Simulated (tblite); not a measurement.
# BiCl3 (SMILES [Cl][Bi]([Cl])[Cl]) at GFN1-xTB

Aim: the vertical singlet–triplet gap of BiCl3 at GFN1-xTB, from 2 runs. The job is set up through a Python script.

The results are computed with tblite 0.8.0.

8 further runs of the same task are left out: 8 set aside as unsound or not needed.

**1. The molecule**

BiCl3: 4 atoms, total charge 0, spin state singlet. SMILES: `[Cl][Bi]([Cl])[Cl]`. The shape is that of a PBE0-D4/def2-TZVP optimisation.

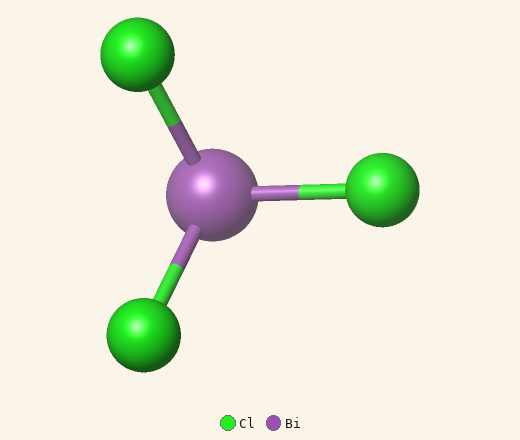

Viewed from a chosen angle; chlorine green, bismuth purple.

**2. Energy and forces at GFN1-xTB**

Input file script.py:

```python
import json
import numpy as np
from tblite.interface import Calculator
from tblite.interface import symbols_to_numbers

geometry = """
Cl     1.048500     0.476400     1.795200
Bi    -0.804600    -0.088800     0.338600
Cl     0.199100    -2.002000    -0.760200
Cl    -0.387500     1.554100    -1.393900
"""
lines = [l.split() for l in geometry.strip().splitlines()]
symbols = [l[0] for l in lines]
numbers = np.array(symbols_to_numbers(symbols))
positions = np.array([l[1:4] for l in lines], float) / 0.5291772

calculator = Calculator("GFN1-xTB", numbers, positions, charge=0, uhf=0)
calculator.set("verbosity", 0)
calculator.set("accuracy", 0.1)
calculator.add("spin-polarization", 1.0)
result = calculator.singlepoint()

print(f"Energy: {result.get('energy') * 627.5095:.8f} kcal/mol")
eps = np.atleast_2d(result.get("orbital-energies")) * 27.211386
occ = np.atleast_2d(result.get("orbital-occupations"))
filled = occ.sum(axis=0) if eps.shape[0] == 1 else occ[0]
homo = np.nonzero(filled > 0.5)[0].max()
print("  MO   occupation   energy/eV")
for i in range(max(0, homo - 4), min(eps.shape[1], homo + 5)):
    print(f"{i + 1:4d} {filled[i]:10.4f} {eps[0, i]:12.4f}")
mu = result.get("dipole") * 2.541746
print(f"|mu|: {np.linalg.norm(mu):.4f} D, components " + " ".join(f"{c:.4f}" for c in mu))
q = result.get("charges")
g = result.get("gradient")
print("atom     charge      dE/dx        dE/dy        dE/dz   (Eh/bohr)")
for i, s in enumerate(symbols):
    print(f"{s:<2}{i + 1:<3} {q[i]:9.4f} {g[i, 0]:12.7f} {g[i, 1]:12.7f} {g[i, 2]:12.7f}")
print(f"gradient norm {np.linalg.norm(g):.6f} Eh/bohr")
out = {k: np.asarray(result.get(k)).tolist() for k in ("energy", "gradient", "charges", "dipole", "orbital-energies", "orbital-occupations")}
out.update(symbols=symbols, positions=(positions * 0.529177210903).tolist())
json.dump(out, open("results.json", "w"))
```

Launch:

```bash
$ python script.py
```

The log of the run:

```text
Energy: -9461.33699024 kcal/mol
  MO   occupation   energy/eV
   9     1.0000     -12.9958
  10     1.0000     -12.8743
  11     1.0000     -12.8595
  12     1.0000     -12.8594
  13     1.0000     -12.5570
  14     0.0000      -7.0132
  15     0.0000      -6.2994
  16     0.0000      -6.2986
  17     0.0000      -0.9784
|mu|: 6.3171 D, components -5.8046 -0.5226 2.4370
atom     charge      dE/dx        dE/dy        dE/dz   (Eh/bohr)
Cl1     -0.3141   -0.0055117   -0.0012567   -0.0019473
Bi2      0.9421    0.0121774    0.0011120   -0.0051219
Cl3     -0.3141   -0.0038904    0.0034724    0.0029229
Cl4     -0.3140   -0.0027753   -0.0033278    0.0041464
gradient norm 0.016829 Eh/bohr
```

It took 0.17 s on 1 thread of Intel Xeon at 2.70GHz, shared host.

**3. The triplet, same level**

Input file job.py:

```python
# GFN1-xTB energy and gradient
import json
import numpy as np
from tblite.interface import Calculator

symbols = ["Cl", "Bi", "Cl", "Cl"]
numbers = np.array([17, 83, 17, 17])
positions = np.array([  # bohr
    [1.981378, 0.900266, 3.392436],
    [-1.520474, -0.167808, 0.639861],
    [0.376244, -3.783232, -1.436570],
    [-0.732269, 2.936823, -2.634089],
])

tb = Calculator("GFN1-xTB", numbers, positions, charge=0, uhf=2)
tb.set("accuracy", 0.1)
tb.add("spin-polarization", 1.0)
sp = tb.singlepoint()

print(f"total energy: {sp.get('energy') * 27.211386:.8f} eV")
eps = np.atleast_2d(sp.get("orbital-energies")) * 27.211386
occ = np.atleast_2d(sp.get("orbital-occupations"))
filled = occ.sum(axis=0) if eps.shape[0] == 1 else occ[0]
homo = np.nonzero(filled > 0.5)[0].max()
print(f"HOMO {eps[0, homo]:.4f} eV")
if homo + 1 < eps.shape[1]:
    print(f"LUMO {eps[0, homo + 1]:.4f} eV, gap {eps[0, homo + 1] - eps[0, homo]:.4f} eV")
mu = sp.get("dipole") * 2.541746
print(f"|mu|: {np.linalg.norm(mu):.4f} D, components " + " ".join(f"{c:.4f}" for c in mu))
q = sp.get("charges")
g = sp.get("gradient")
print("atom     charge      dE/dx        dE/dy        dE/dz   (Eh/bohr)")
for i, s in enumerate(symbols):
    print(f"{s:<2}{i + 1:<3} {q[i]:9.4f} {g[i, 0]:12.7f} {g[i, 1]:12.7f} {g[i, 2]:12.7f}")
print(f"gradient norm {np.linalg.norm(g):.6f} Eh/bohr")
out = {k: np.asarray(sp.get(k)).tolist() for k in ("energy", "gradient", "charges", "dipole", "orbital-energies", "orbital-occupations")}
out.update(symbols=symbols, positions=(positions * 0.529177210903).tolist())
json.dump(out, open("results.json", "w"))
```

Launch:

```bash
$ python job.py
```

The log of the run:

```text
------------------------------------------------------------
  cycle        total energy    energy error   density error
------------------------------------------------------------
      1     -14.63913206742  -1.4643257E+01   4.5392288E-01
      2     -14.87187846711  -2.3274640E-01   1.4246053E-01
      3     -14.87246617122  -5.8770410E-04   7.0716731E-02
      4     -14.87228705310   1.7911812E-04   1.5505795E-02
      5     -14.87260802596  -3.2097286E-04   1.4794199E-03
      6     -14.87260953809  -1.5121380E-06   2.9034945E-04
      7     -14.87260955514  -1.7042693E-08   3.0182472E-05
      8     -14.87260955563  -4.9772630E-10   1.5339354E-05
      9     -14.87260955583  -1.9908697E-10   1.6523876E-06
------------------------------------------------------------

 total:                                   0.008 sec
total energy: -404.70431945 eV
HOMO -6.5085 eV
LUMO -5.7476 eV, gap 0.7608 eV
|mu|: 5.7518 D, components -5.2851 -0.4760 2.2190
atom     charge      dE/dx        dE/dy        dE/dz   (Eh/bohr)
Cl1     -0.2624   -0.0286745   -0.0143129   -0.0537263
Bi2      0.7871    0.0187293    0.0016752   -0.0077932
Cl3     -0.2624   -0.0036484    0.0585719    0.0214646
Cl4     -0.2624    0.0135936   -0.0459342    0.0400549
gradient norm 0.110144 Eh/bohr
```

Run time: 0.27 s. Hardware: 1 thread of Intel Xeon at 2.70GHz, shared host.

**4. Outcome**

At GFN1-xTB:

```
                                        quantity         value
                           singlet: total energy  -15.07760 Eh
                          singlet: dipole moment        6.32 D
                            singlet: HOMO energy     -12.56 eV
                            singlet: LUMO energy      -7.01 eV
                          singlet: HOMO–LUMO gap       5.54 eV
               singlet: largest force on an atom    0.682 eV/Å
                           triplet: total energy  -14.87261 Eh
                          triplet: dipole moment        5.75 D
  triplet: HOMO energy (as the program lists it)      -6.51 eV
  triplet: LUMO energy (as the program lists it)      -5.75 eV
               triplet: largest force on an atom    3.217 eV/Å
vertical energy of the triplet above the singlet      5.578 eV
```

At this shape the triplet lies 5.58 eV (129 kcal/mol) above the singlet. The largest force (singlet) is 0.68 eV/Å: the shape isn't a stationary point for this species at this level. Mulliken charges (triplet) run from -0.26 on Cl1 to +0.79 on Bi2.
